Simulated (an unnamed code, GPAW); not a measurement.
# RbZnCl3 (model structure): optical spectrum from first principles

Wanted: where RbZnCl3 (model structure) starts to absorb, how strongly, and its refractive index. The structure is a model built here, which may or may not match a known phase. It was built so: All F replaced by Cl and K replaced by Rb in the Pm-3m structure of KZnF3. The cell is first relaxed with the unnamed code.

Calculated with GPAW 26.7.0; DFT, PBE, plane-wave PAW (GPAW data sets), scalar-relativistic, RPA, optical limit.

## Step 1: Set-up

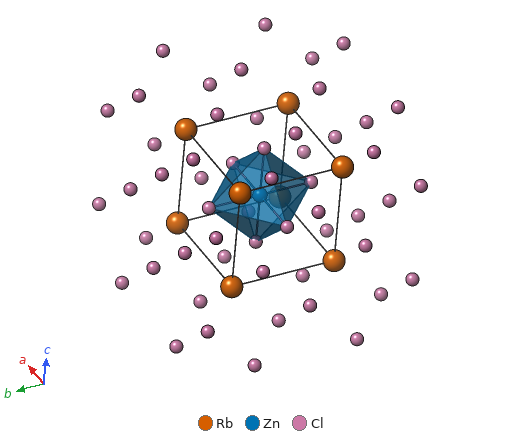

Start, viewed from a free direction; rubidium orange, zinc blue, chlorine pink. Some periodic images of atoms are drawn too.

## Step 2: Relaxation

The structure was built or cut out here, so it is relaxed before any spectrum is computed.

This step: DFT, PBE, plane-wave PAW, default files, scalar-relativistic, relaxation (unnamed code).

File input.yaml:

```yaml
crystal:
  lattice:
    - [5.16701613, 0.0, 0.0]
    - [0.0, 5.16701613, 0.0]
    - [0.0, 0.0, 5.16701613]
  atoms:
    - { symbol: Rb, position: [0.0, 0.0, 0.0] }
    - { symbol: Zn, position: [0.5, 0.5, 0.5] }
    - { symbol: Cl, position: [0.5, 0.0, 0.5] }
    - { symbol: Cl, position: [0.0, 0.5, 0.5] }
    - { symbol: Cl, position: [0.5, 0.5, 0.0] }
kpoints:
  mp_grid: { grid: [5, 5, 5] }
scf:
  occupations: { method: fermi_dirac, width: 0.05 }
hamiltonian:
  xc: pbe
output:
  forces: true
  stress: true
  write_density: true
  write_potential: true
  elf: true
  volumetric_format: npy
relax:
  f_tol: 0.02
  max_steps: 50
  cell: {}
```

On the command line:

```bash
> dft run input.yaml --threads 1 --pin off --max-ram 4096MiB --backend cpu --events-out ev --progress --plain --runs-dir out
```

Numbers of over 12 decimals in the logs are rounded to 6 here.

The log of the run:

```text
Engine: dft, aarch64-unknown-linux-gnu
Pseudopotentials: kind: paw
Pseudopotential: Rb, paw, valence charge 9, recommended cutoff 420 eV (normal), Rb.paw
Pseudopotential: Zn, paw, valence charge 12, recommended cutoff 420 eV (normal), Zn.paw
Pseudopotential: Cl, paw, valence charge 7, recommended cutoff 420 eV (normal), Cl.paw
Functional definition: PBE
  parameter kappa = 0.804
  parameter beta = 0.066725
  exchange = pbe_x(kappa = kappa, mu = beta*pi^2/3)
  correlation = pbe_c(beta = beta)
Crystal: 5 atoms, lattice volume = 137.949 Å³
Basis set: ecut = 420 eV, 2721 PW (Γ), exchange–correlation on 72×72×72 points (8 copies of the dense FFT grid, shifted against one another)
Bands: 26, of which v1, the nominal top of the filled ones, is band 21 counted from 1 (20 counted from 0)
Symmetry: 48 space group operations
Space group: Pm-3m (ITA 221), of the structure as read, at distance tolerance 5.2e-5 Å
k-points: 10 of 125
Non-local potential: Rb, projectors of the file, l = 0: 3, l = 1: 2, l = 2: 2
Non-local potential: Zn, projectors of the file, l = 0: 2, l = 1: 2, l = 2: 3, l = 3: 1
Non-local potential: Cl, projectors of the file, l = 0: 2, l = 1: 2, l = 2: 2
PAW form: soft (Blöchl's): semilocal exchange-correlation on the pseudo side does not see the compensation charge
PAW one-centre angular grid: Rb, 110 points (default); XC on 64 Gauss nodes
PAW one-centre angular grid: Zn, 590 points (default); XC on 64 Gauss nodes
PAW one-centre angular grid: Cl, 110 points (default); XC on 64 Gauss nodes
Initial density: superposition of atomic densities (neutral atoms: chi_scale 0, normalization atom), corrected by the library's trained network
Initial wavefunctions: pseudopotential atomic-orbital guess
Functional: x = pbe(κ = 0.804, μ = 0.219515), c = pbe(β = 0.066725)
SCF iter   1: F=—  HF=-9831.881412 eV  |F-HF|=—  |Δ(HF+E_count)|=         —  Δρ=5.96e-4  dr2=2.25e-4  ethr=1.77e-3  ⟨swp⟩=9.1  Hψ=1396  notcnv=0
preconditioner: auto → Resta (q_TF=auto, 2.238 Å⁻¹)  ε∞=3.8  [insulator: Δε(μ)=1.138 eV  Ē_g=12.050 eV  σ=0.050 eV  W_gap=1.00  n_scr=26 (ndim 8)  ℏωp=20.0 eV  f_vac=0.045  D(μ)=0.00/eV (n_scr^D=0)  ε∞_Penn≈3.8]
SCF iter   2: F=—  HF=-9831.881565 eV  |F-HF|=—  |Δ(HF+E_count)|=   1.53e-4  Δρ=1.75e-4  dr2=1.88e-5  ethr=5.36e-7  ⟨swp⟩=3.1  Hψ=632  notcnv=0
SCF iter   3: F=—  HF=-9831.881575 eV  |F-HF|=—  |Δ(HF+E_count)|=   1.06e-5  Δρ=1.15e-4  dr2=9.00e-6  ethr=4.46e-8  ⟨swp⟩=2.0  Hψ=428  notcnv=0
SCF iter   4: F=—  HF=-9831.881583 eV  |F-HF|=—  |Δ(HF+E_count)|=   7.66e-6  Δρ=2.60e-5  dr2=7.64e-7  ethr=2.14e-8  ⟨swp⟩=2.2  Hψ=403  notcnv=0
SCF iter   5: F=—  HF=-9831.881585 eV  |F-HF|=—  |Δ(HF+E_count)|=   2.17e-6  Δρ=8.86e-6  dr2=1.56e-7  ethr=1.82e-9  ⟨swp⟩=2.0  Hψ=443  notcnv=0
SCF iter   6: F=-9831.881586 eV  HF=-9831.881586 eV  |F-HF|=8.91e-11  |Δ(HF+E_count)|=   3.38e-7  Δρ=2.84e-6  dr2=1.16e-8  ethr=2.38e-10  ⟨swp⟩=9.0  Hψ=1806  notcnv=0
SCF 1 converged in 6 iterations: F = -9831.881586 eV  dr2 = 1.16e-8
  greatest PAW one-centre occupation: 0.988 electrons in one spin orbital (limit 2), on the Zn atom at site 1 (counted from 0), in its partial waves of l = 2
relax step   1: F+E_penalty+E_count = -9831.88158563 eV  Δ(F+E_penalty+E_count) = +0.000e0 eV  max|allowed force component| = 2.622e-29 eV/Å  Δτ_max = 0.0000 Å  P = -2.629 GPa  Ω = 137.949 Å³  (6 SCF iters, dr2 threshold 1.00e-7 eV, accepted)
Crystal: 5 atoms, lattice volume = 129.978 Å³
Basis set: ecut = 420 eV, 2517 PW (Γ), exchange–correlation on 72×72×72 points (8 copies of the dense FFT grid, shifted against one another)
Initial density: handed on by an earlier stage of this run
Initial wavefunctions: those handed on with the density
iter 1 solved again at ethr=2.18e-5 eV; its pass at ethr=3.10e-3 eV (dr2=9.14e-3 eV) is discarded
SCF iter   1: F=—  HF=-9831.981983 eV  |F-HF|=—  |Δ(HF+E_count)|=         —  Δρ=2.17e-3  dr2=9.16e-3  ethr=2.18e-5  ⟨swp⟩=1.1  Hψ=1424  notcnv=0
preconditioner: auto → Resta (q_TF=auto, 2.260 Å⁻¹)  ε∞=3.8  [insulator: Δε(μ)=1.307 eV  Ē_g=12.284 eV  σ=0.050 eV  W_gap=1.00  n_scr=26 (ndim 8)  ℏωp=20.6 eV  f_vac=0.028  D(μ)=0.00/eV (n_scr^D=0)  ε∞_Penn≈3.8]
SCF iter   2: F=—  HF=-9831.978984 eV  |F-HF|=—  |Δ(HF+E_count)|=   3.00e-3  Δρ=9.50e-4  dr2=1.94e-3  ethr=2.18e-5  ⟨swp⟩=2.0  Hψ=366  notcnv=0
SCF iter   3: F=—  HF=-9831.978226 eV  |F-HF|=—  |Δ(HF+E_count)|=   7.58e-4  Δρ=5.75e-4  dr2=8.72e-4  ethr=4.62e-6  ⟨swp⟩=2.2  Hψ=345  notcnv=0
SCF iter   4: F=—  HF=-9831.977937 eV  |F-HF|=—  |Δ(HF+E_count)|=   2.89e-4  Δρ=2.61e-4  dr2=1.01e-4  ethr=2.08e-6  ⟨swp⟩=2.4  Hψ=424  notcnv=0
SCF iter   5: F=—  HF=-9831.977892 eV  |F-HF|=—  |Δ(HF+E_count)|=   4.46e-5  Δρ=4.47e-5  dr2=3.22e-6  ethr=2.40e-7  ⟨swp⟩=2.8  Hψ=523  notcnv=0
SCF iter   6: F=-9831.977894 eV  HF=-9831.977894 eV  |F-HF|=2.78e-7  |Δ(HF+E_count)|=   1.28e-6  Δρ=1.71e-5  dr2=2.09e-7  ethr=1.19e-9  ⟨swp⟩=9.9  Hψ=1981  notcnv=0
SCF 2 converged in 6 iterations: F = -9831.977894 eV  dr2 = 2.09e-7
  Residual-converged pass: ⟨swp⟩=1.0  Hψ=300  notcnv=0  max |occ|·‖R‖ = 7.0e-9 eV (tolerance 1.0e-8 eV)  dr2=2.09e-7  dr2_onsite=1.97e-7  max |Δocc| = 2.7e-23
relax step   2: F+E_penalty+E_count = -9831.97789391 eV  Δ(F+E_penalty+E_count) = -9.631e-2 eV  max|allowed force component| = 1.052e-29 eV/Å  Δτ_max = 0.0000 Å  P = -1.107 GPa  Ω = 129.978 Å³  energy of the carried Pulay correction = +1.006e-3 eV  (6 SCF iters, dr2 threshold 5.00e-7 eV, accepted)
Crystal: 5 atoms, lattice volume = 124.737 Å³
Basis set: ecut = 420 eV, 2469 PW (Γ), exchange–correlation on 72×72×72 points (8 copies of the dense FFT grid, shifted against one another)
iter 1 solved again at ethr=9.57e-6 eV; its pass at ethr=3.10e-3 eV (dr2=4.02e-3 eV) is discarded
SCF iter   1: F=—  HF=-9831.995375 eV  |F-HF|=—  |Δ(HF+E_count)|=         —  Δρ=1.48e-3  dr2=4.04e-3  ethr=9.57e-6  ⟨swp⟩=1.0  Hψ=1453  notcnv=0
preconditioner: auto → Resta (q_TF=auto, 2.276 Å⁻¹)  ε∞=3.9  [insulator: Δε(μ)=1.469 eV  Ē_g=12.426 eV  σ=0.050 eV  W_gap=1.00  n_scr=26 (ndim 8)  ℏωp=21.0 eV  f_vac=0.026  D(μ)=0.00/eV (n_scr^D=0)  ε∞_Penn≈3.9]
SCF iter   2: F=—  HF=-9831.994061 eV  |F-HF|=—  |Δ(HF+E_count)|=   1.31e-3  Δρ=6.72e-4  dr2=8.92e-4  ethr=9.57e-6  ⟨swp⟩=2.0  Hψ=342  notcnv=0
SCF iter   3: F=—  HF=-9831.993730 eV  |F-HF|=—  |Δ(HF+E_count)|=   3.31e-4  Δρ=4.01e-4  dr2=3.99e-4  ethr=2.12e-6  ⟨swp⟩=2.3  Hψ=367  notcnv=0
SCF iter   4: F=—  HF=-9831.993571 eV  |F-HF|=—  |Δ(HF+E_count)|=   1.59e-4  Δρ=1.77e-4  dr2=4.17e-5  ethr=9.49e-7  ⟨swp⟩=2.4  Hψ=437  notcnv=0
SCF iter   5: F=—  HF=-9831.993569 eV  |F-HF|=—  |Δ(HF+E_count)|=   1.94e-6  Δρ=2.77e-5  dr2=1.14e-6  ethr=9.93e-8  ⟨swp⟩=2.6  Hψ=479  notcnv=0
SCF iter   6: F=-9831.993570 eV  HF=-9831.993570 eV  |F-HF|=1.02e-7  |Δ(HF+E_count)|=   5.76e-7  Δρ=1.09e-5  dr2=7.96e-8  ethr=1.19e-9  ⟨swp⟩=9.2  Hψ=1868  notcnv=0
SCF 3 converged in 6 iterations: F = -9831.993570 eV  dr2 = 7.96e-8
relax step   3: F+E_penalty+E_count = -9831.99356962 eV  Δ(F+E_penalty+E_count) = -1.568e-2 eV  max|allowed force component| = 6.022e-30 eV/Å  Δτ_max = 0.0000 Å  P = +0.246 GPa  Ω = 124.737 Å³  energy of the carried Pulay correction = +1.701e-3 eV  (6 SCF iters, dr2 threshold 5.00e-7 eV, accepted)
[...]
relax step   4: F+E_penalty+E_count = -9831.99410082 eV  Δ(F+E_penalty+E_count) = -5.312e-4 eV  max|allowed force component| = 5.325e-30 eV/Å  Δτ_max = 0.0000 Å  P = -0.016 GPa  Ω = 125.659 Å³  energy of the carried Pulay correction = +1.577e-3 eV  (5 SCF iters, dr2 threshold 1.52e-7 eV, accepted)
Initial wavefunctions: pseudopotential atomic-orbital guess (no wavefunctions were taken with the density)
iter 1 solved again at ethr=1.84e-7 eV; its pass at ethr=3.10e-3 eV (dr2=7.74e-5 eV) is discarded
SCF iter   1: F=—  HF=-9831.992600 eV  |F-HF|=—  |Δ(HF+E_count)|=         —  Δρ=8.74e-5  dr2=2.95e-6  ethr=1.84e-7  ⟨swp⟩=4.0  Hψ=2092  notcnv=0
preconditioner: auto → Resta (q_TF=auto, 2.273 Å⁻¹)  ε∞=3.9  [insulator: Δε(μ)=1.470 eV  Ē_g=12.382 eV  σ=0.050 eV  W_gap=1.00  n_scr=26 (ndim 8)  ℏωp=21.0 eV  f_vac=0.028  D(μ)=0.00/eV (n_scr^D=0)  ε∞_Penn≈3.9]
SCF iter   2: F=—  HF=-9831.992566 eV  |F-HF|=—  |Δ(HF+E_count)|=   3.38e-5  Δρ=1.24e-4  dr2=9.41e-6  ethr=7.03e-9  ⟨swp⟩=2.0  Hψ=403  notcnv=0
SCF iter   3: F=—  HF=-9831.992566 eV  |F-HF|=—  |Δ(HF+E_count)|=   7.99e-8  Δρ=2.27e-5  dr2=2.68e-7  ethr=7.03e-9  ⟨swp⟩=2.0  Hψ=357  notcnv=0
SCF iter   4: F=—  HF=-9831.992565 eV  |F-HF|=—  |Δ(HF+E_count)|=   5.17e-7  Δρ=3.10e-6  dr2=3.21e-9  ethr=6.37e-10  ⟨swp⟩=2.0  Hψ=364  notcnv=0
SCF iter   5: F=—  HF=-9831.992565 eV  |F-HF|=—  |Δ(HF+E_count)|=   3.24e-8  Δρ=5.26e-7  dr2=1.42e-10  ethr=7.64e-12  ⟨swp⟩=2.2  Hψ=469  notcnv=0
SCF iter   6: F=-9831.992565 eV  HF=-9831.992565 eV  |F-HF|=1.82e-11  |Δ(HF+E_count)|=  4.02e-10  Δρ=1.02e-7  dr2=1.06e-11  ethr=1.00e-12  ⟨swp⟩=6.2  Hψ=1286  notcnv=0
SCF 5 converged in 6 iterations: F = -9831.992565 eV  dr2 = 1.06e-11
relax step   5: F+E_penalty+E_count = -9831.99256549 eV  Δ(F+E_penalty+E_count) = +1.535e-3 eV  max|allowed force component| = 3.024e-30 eV/Å  Δτ_max = 0.0000 Å  P = -0.018 GPa  Ω = 125.659 Å³  stress off target by 1.80e-2 GPa  SCF on the basis re-selected at this cell (its energy is not comparable with the rows above)  (6 SCF iters)
basis re-selected at this cell: Δ(F+E_penalty+E_count) = +1.535e-3 eV, ΔP = -0.002 GPa vs the last step (what re-selecting the basis moved, of the pressure what is left beyond the Pulay correction that the steps carried, after the strain that the cell walked since its last selection, with what the two solves' SCF thresholds leave and, on support functions, any second-order correction that the steps lacked; it is no m [...]
SCF converged after 6 iterations
Free energy (F): -9831.992565 eV
Harris-Foulkes:  -9831.992565 eV  (|F-HF|=1.82e-11)
Internal energy: -9831.992565 eV  (E = F + TS)
E sigma→0 (E₀):  -9831.992565 eV
Entropy (-TS):   -0.000000 eV (-0.000 meV/atom)
Fermi energy:    3.654169 eV
--- Per-component energies (eV) ---
  E_band       = -132.990918
  E_kinetic    = 806.804380
  E_local      = -3371.950834  (includes V_loc(G=0)·N_el)
  E_nonlocal   = 878.107337
  E_hartree    = 1271.069874
  E_xc         = -588.174929
  E_vxc        = -553.784924  (∫ρ·V_xc dr)
  E_paw        = -6429.478114  (= ΣΔE_a)
  E_vpaw       = -434.306553  (= ΣTr[D̂ρ^β])
  E_aug_tail   = -0.000107  (compensation charges beyond the density's cutoff)
  E_ewald      = -2398.370172
  E_smearing   = -0.000000  (= −TS)
  E_closure    = 0.000000  (closes the sum)
  Σ components = -9831.992565   (vs F -9831.992565, Δ=0.00e0)
--- Forces (eV/Å), atoms counted from 1 ---
  atom   1  Rb    -0.00000000    -0.00000000    -0.00000000
  atom   2  Zn     0.00000000     0.00000000     0.00000000
  atom   3  Cl     0.00000000     0.00000000     0.00000000
  atom   4  Cl     0.00000000     0.00000000     0.00000000
  atom   5  Cl     0.00000000    -0.00000000     0.00000000
  max |Σ_I F_I| component: 9.86e-30 eV/Å
--- Stress (GPa, compression-positive) ---
       -0.017957      -0.000000       0.000000
       -0.000000      -0.017957       0.000000
        0.000000       0.000000      -0.017957
  P = ⅓ Tr σ = -0.0180 GPa (-0.180 kbar)
--- Band table (eV; the first three rows and the last of 10) ---
  k-point 0: bands = [... 17 lower, 2.1733, 2.4845, 2.4845, 2.4845, 4.2905, 8.7323, 9.8543, 9.8543, ... 1 higher]
  k-point 1: bands = [... 17 lower, 2.1142, 2.1142, 2.4113, 2.4113, 5.1669, 9.2474, 10.1919, 10.2863, ... 1 higher]
  k-point 2: bands = [... 17 lower, 2.0098, 2.0098, 2.3003, 2.3003, 6.7266, 10.3187, 10.9178, 11.1529, ... 1 higher]
  k-point 9: bands = [... 17 lower, 2.4442, 2.8114, 2.8114, 2.8214, 8.6560, 9.6622, 9.6622, 10.3731, ... 1 higher]
--- Relaxed structure (4 steps of the walk, 4 accepted, 1 SCFs on fresh bases) ---
  F+E_penalty+E_count = -9831.99256549 eV   max|allowed force component| = 3.024e-30 eV/Å   (the final SCF, on the basis selected at the relaxed cell)
  cell:  # Å, volume = 125.6589 Å³
    - [5.008770, 0, 0]
    - [0, 5.008770, 0]
    - [0, 0, 5.008770]
  atoms:
    - { symbol: Rb, position: [0, 0, 0] }
    - { symbol: Zn, position: [0.5, 0.5, 0.5] }
    - { symbol: Cl, position: [0.5, 0, 0.5] }
    - { symbol: Cl, position: [0, 0.5, 0.5] }
    - { symbol: Cl, position: [0.5, 0.5, 0] }
```

It took 12 s on 1 thread of Arm Neoverse V2, shared host; peak memory 0.39 GiB.

The steps of the relaxation:

```csv
step,energy less that of the first step (eV),largest force component (eV/Å),pressure (GPa),volume (Å³)
1,0.0000,0.0000,-2.63,137.95
2,-0.0963,0.0000,-1.11,129.98
3,-0.1120,0.0000,0.25,124.74
4,-0.1125,0.0000,-0.02,125.66
5*,-0.1110,0.0000,-0.02,125.66
```

Relaxation steps marked * repeat the geometry before them on a plane-wave basis chosen anew for their cell, so energy and pressure can jump there.

The run keeps the 48 symmetry operations that it works with, so distortions that break them were not tested.

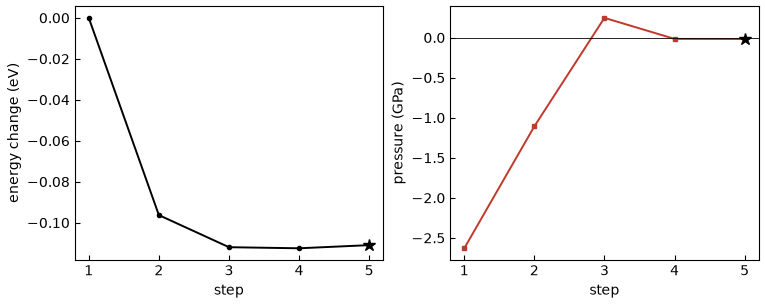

Energy and pressure along the relaxation. Stars mark steps on a basis chosen anew.

```csv
"conventional cell, symmetrised",before,after,change
a (Å),5.167,5.009,-3.1 %
b (Å),5.167,5.009,-3.1 %
c (Å),5.167,5.009,-3.1 %
volume (Å³/atom),27.59,25.13,-8.9 %
```

Final coordinates:

```cif
data_structure
_symmetry_space_group_name_H-M 'P 1'
_symmetry_Int_Tables_number 1
_cell_length_a 5.0088
_cell_length_b 5.0088
_cell_length_c 5.0088
_cell_angle_alpha 90.000
_cell_angle_beta 90.000
_cell_angle_gamma 90.000
_cell_volume 125.66
loop_
_atom_site_label
_atom_site_type_symbol
_atom_site_fract_x
_atom_site_fract_y
_atom_site_fract_z
_atom_site_occupancy
Rb1 Rb 0.00000 0.00000 0.00000 1
Zn2 Zn 0.50000 0.50000 0.50000 1
Cl3 Cl 0.50000 0.00000 0.50000 1
Cl4 Cl 0.00000 0.50000 0.50000 1
Cl5 Cl 0.50000 0.50000 0.00000 1
```

The relaxation ends with a pressure of -0.02 GPa.

(Continued in part 2 of 3.)

[Machine, clock and banner lines and Python warnings are left out of the logs.]

[Logs are printed without paths, hosts, clocks, repeated set-up lines and the standing remarks that a program may print on its own settings, such as how far it seeks lower states.]

[Hosts, paths, dates, database ids (printed as entryN), source tags and the programs' standing remarks are cut or masked in the printed files.]
